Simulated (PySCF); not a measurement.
# EPR calculation of CH5OSi

The run: EPR calculation of CH5OSi, multiplicity 2. Method and program: UKS B3LYP, pcH-1 on C H O Si, non-relativistic, mean-field spin-orbit, GIAO (PySCF 2.14.0).

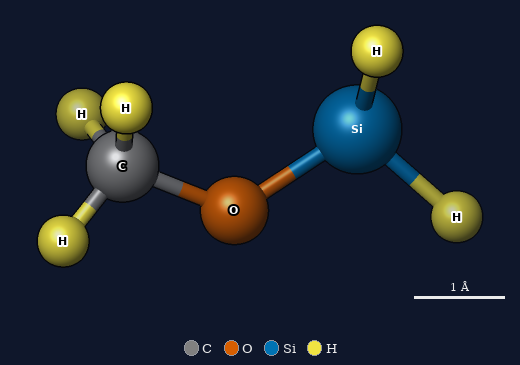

Fig. 1: The input geometry (ball-and-stick view, seen at a tilt).

The input:
```
{"job": {"kind": "epr", "basis": "pcH-1"}, "charge": 0, "multiplicity": 2}
C      1.356220    -0.173137     0.120656
O      0.168127    -0.419870    -0.576323
Si    -1.341924     0.125829    -0.130972
H      2.202846    -0.504559    -0.499291
H      1.494724     0.901216     0.343322
H      1.394843    -0.728798     1.074782
H     -2.245917    -0.194448    -1.277179
H     -1.304456     1.610112     0.122671
```

The first line tells a small driver script what to run in PySCF; the rest is the geometry in Å.

Run on 1 CPU thread, shared host.

Launched with:
```bash
OMP_NUM_THREADS=1 python <driver script> task.json out
```

Output:
```
UKS, coarse grid
  cycle   1  E = -405.72947715  |g| = 5.08e-01
  cycle   2  E = -405.36465322  |g| = 1.07e+00
  cycle   3  E = -405.81709062  |g| = 6.89e-02
  cycle   4  E = -405.81923005  |g| = 1.15e-02
  cycle   5  E = -405.81928138  |g| = 1.71e-03
  cycle   6  E = -405.81928374  |g| = 8.15e-04
UKS, final grid
  cycle   1  E = -405.81923226  |g| = 8.56e-04
  cycle   2  E = -405.81923188  |g| = 1.42e-03
  cycle   3  E = -405.81923255  |g| = 1.66e-04
  cycle   4  E = -405.81923256  |g| = 3.20e-05
  cycle   5  E = -405.81923256  |g| = 2.00e-05
E = -405.81923256 Eh   <S^2> = 0.7513 (exact 0.7500)
g shifts (ppm)      1          2          3
  rmc          -154       -154       -154
  gc             15         57         54
  oz_so         -97        113       1879
  total        -236         16       1779
hyperfine (MHz)  atom isotope    a_iso     a_fc   dipolar eigenvalues
    0   13C      -2.25      -2.25     -1.01     -0.53      1.54
    1   17O     -17.28     -17.16    -44.06     21.40     22.66
    2  29Si    -566.81    -567.74   -148.55     73.63     74.92
    3    1H       2.15       2.15     -1.93     -1.64      3.57
    4    1H       2.60       2.59     -2.20     -1.74      3.94
    5    1H       8.08       8.08     -2.86     -1.99      4.85
    6    1H      94.46      94.45     -7.47     -0.02      7.49
    7    1H     113.60     113.59     -7.62      0.15      7.47
```

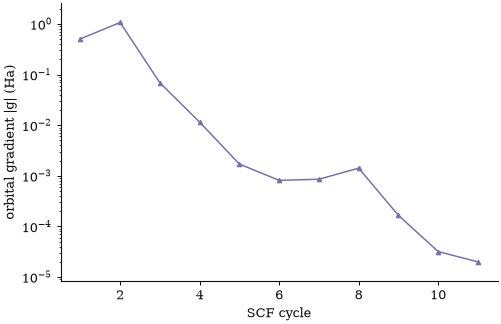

Fig. 2: Convergence of the self-consistent field: orbital gradient |g| against the SCF cycle. All cycles printed in the log are drawn one after another.

Summary:

```tsv
quantity	value
outcome	converged
total energy	−405.819233 hartree
⟨S²⟩	0.751
isotropic g	2.0028
wall time	6.9 s
peak memory	0.48 GiB
```

Hardware: one thread of AMD EPYC 7B13. The machine was shared with other jobs.
